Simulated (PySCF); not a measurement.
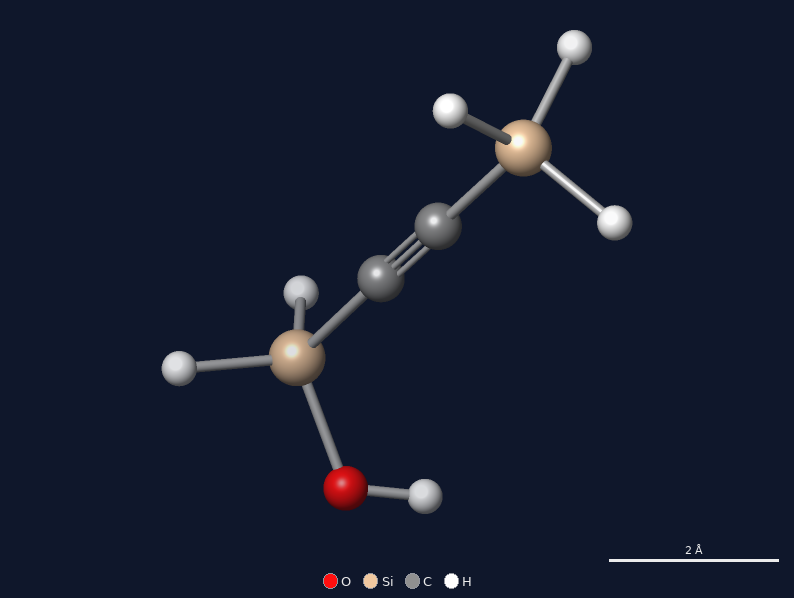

A ball-and-stick model of a molecule. Double and triple bonds are drawn as two and three sticks.

The computed structure is the end point of a PBE0-D3(BJ)/def2-SVP optimisation. No frequency run is at hand to confirm it as a minimum.

### Which formula does it have?

C2H6OSi2, 11 atoms: 2 carbon, 6 hydrogen, 1 oxygen and 2 silicon.

### What is its SMILES?

O[SiH2]C#C[SiH3]

### Count the bonded pairs by element.

5 Si–H, 2 C–Si, 1 O–Si, 1 C–C, 1 O–H.

Cost: the PBE0-D3(BJ)/def2-SVP geometry optimisation behind this (11 atoms in its input) needed 26 s on one thread of Arm Neoverse V2, with a peak memory of 0.44 GiB. The host was shared with other jobs.
